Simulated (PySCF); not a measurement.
# InCl2(NCO) (CCl2InNO): electronic structure

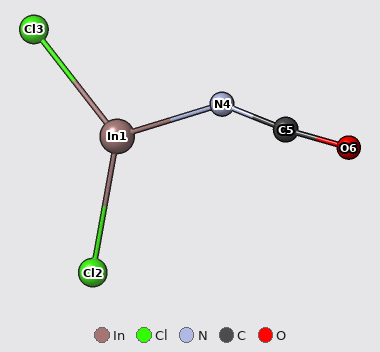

The molecule, with its atoms numbered as below. No frequency check shows the geometry to be a minimum.

Geometry (Å), atoms numbered from 1:

```
In1     -0.3089    0.0054    0.0065
Cl2     -0.5230   -2.2698   -0.0067
Cl3     -2.0065    1.5142   -0.0173
N4       1.5527    0.8152    0.0545
C5       2.7204    0.5650    0.0025
O6       3.8680    0.4353   -0.0383
```

### 1. Bonding charge

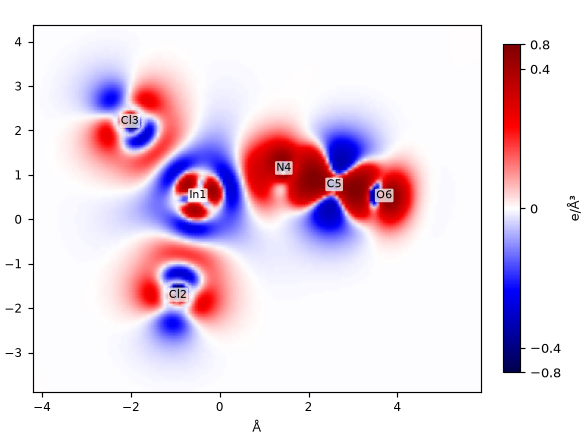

Deformation density (molecule less spherical, spin-averaged free atoms) in the molecular plane; colour scale in e/Å³, logarithmic beyond ±0.1; red: gain, blue: loss.

Computed with PySCF, ωB97X/def2-SVPD, geometry: GFN2-xTB. Core potentials replace the inner electrons of In; spin–orbit coupling isn't included.

> How much density has each bond in this plane gained at its critical point, relative to the free atoms?

C5–O6: +0.79 e/Å³ at the bond critical point (bond length 1.16 Å). N4–C5: +0.78 e/Å³ at the bond critical point (bond length 1.20 Å). In1–Cl2: +0.01 e/Å³ at the bond critical point (bond length 2.29 Å). In1–Cl3: +0.01 e/Å³ at the bond critical point (bond length 2.27 Å). In1–N4: 0.00 e/Å³ at the bond critical point (bond length 2.03 Å); up to 0.6 Å beside the axis the gain reaches +0.14 e/Å³. In all, 1.7 electrons gather in the regions of gain relative to the promolecule. A small or negative value marks a very polar bond, one between electron-rich atoms, whose free-atom densities already overlap strongly, a long bond to a heavier atom, or a closed-shell contact such as a hydrogen bond.

> Where do the Hirshfeld charges lie?

The highest Hirshfeld charge is on In1 (+0.70 e), the lowest on N4 (−0.31 e).

### 2. Bond critical points

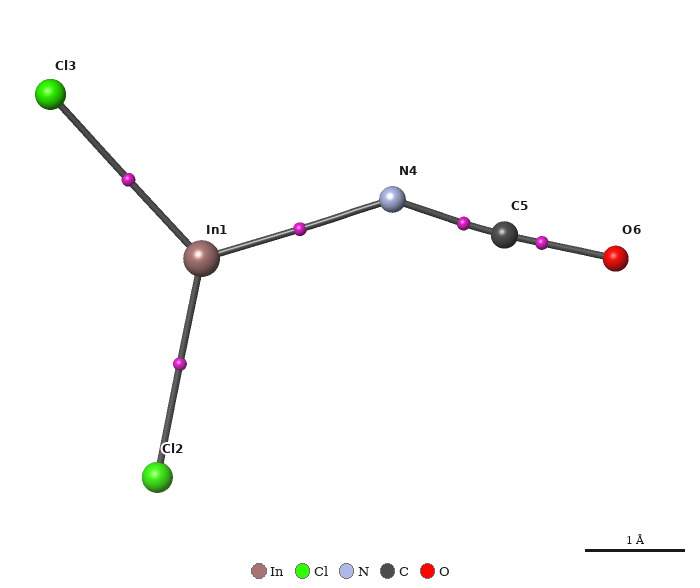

Molecular graph of the electron density (QTAIM): bond paths, bond critical points (magenta), ring points (cyan, if any); weak paths are dashed.

> How many critical points of each kind are there, and does the count close?

6 nuclei, 5 bond, 0 ring and 0 cage critical points: 6 − 5 + 0 − 0 = 1, as the Poincaré–Hopf relation requires.

> Give the properties at the bond critical points.

```
   bond  length (Å)  ρ (a.u.)  ∇²ρ (a.u.)     ε  H (a.u.)
  C5–O6       1.156     0.460       +0.54  0.00    −0.835
  N4–C5       1.195     0.432       −0.87  0.02    −0.804
 In1–N4       2.031     0.099       +0.48  0.00    −0.018
In1–Cl3       2.271     0.086       +0.30  0.01    −0.016
In1–Cl2       2.285     0.084       +0.28  0.01    −0.015
```

> What kind of interaction is In1–N4?

Polar or intermediate (positive Laplacian, negative energy density H): ρ = 0.099, ∇²ρ = +0.48, H = −0.018 a.u.

### 3. Local ionisation energy

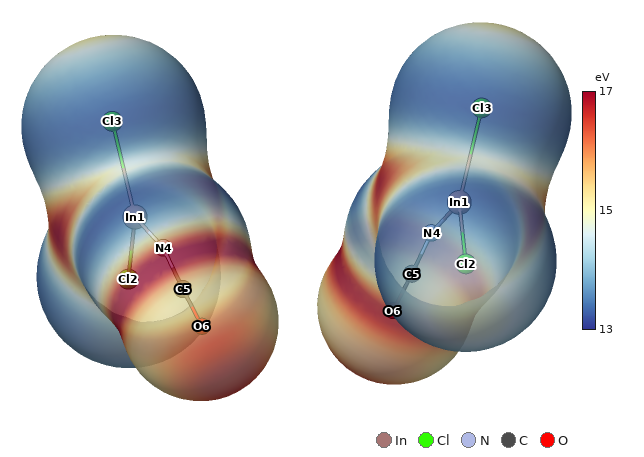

Average local ionisation energy on the surface of electron density 0.001 a.u. (back view left, front view right).

> Where are the most loosely bound electrons on this surface?

The lowest value is 13.3 eV, 1.9 Å from N4. Further minima include 13.3 eV, 2.1 Å from Cl3, and at like points elsewhere; 13.3 eV, 2.1 Å from Cl3, and at like points elsewhere. For comparison, the highest occupied orbital lies at −11.3 eV.

The PySCF run shown took 32 s on 1 thread of Arm Neoverse V1, on a shared host.
